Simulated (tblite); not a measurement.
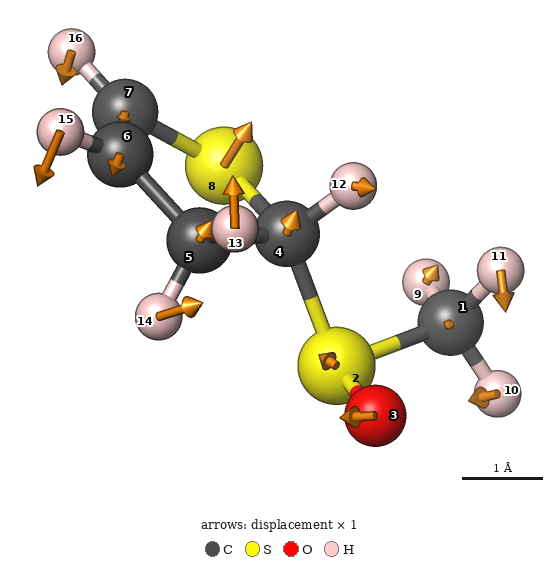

A relaxation of C₅H₈OS₂ (charge +1, multiplicity 2). The starting structure is drawn; orange arrows show the displacements, at their true length. The two geometries are superimposed by the best rigid fit.

A ball-and-stick model, seen from a free direction.

Computed with tblite 0.8.0, GFN2-xTB geometry optimisation, gas phase. 

Q: What did the optimiser do to the structure, and how much energy did it gain?

A: H15 moves most after the best rigid fit: 0.82 Å. By element the largest moves are H 0.82 Å, S 0.74 Å, O 0.55 Å, C 0.39 Å. Some distances before and after: S2–C4 1.821 → 2.010 Å, S2–O3 1.510 → 1.443 Å, C4–S8 1.828 → 1.773 Å, C4–C5 1.551 → 1.510 Å. Among the angles between lasting bonds that change: C5–C4–H12 109.0° → 116.5°, S2–C4–H12 108.4° → 102.5°, O3–S2–C4 107.4° → 101.9°. The energy falls by 0.512 eV in 87 geometry steps.

Run time: the GFN2-xTB geometry optimisation behind this (16 atoms in its input) took 0.54 s of wall time on one thread of Arm Neoverse V2, with a peak memory of 0.16 GiB. The host was shared with other jobs.
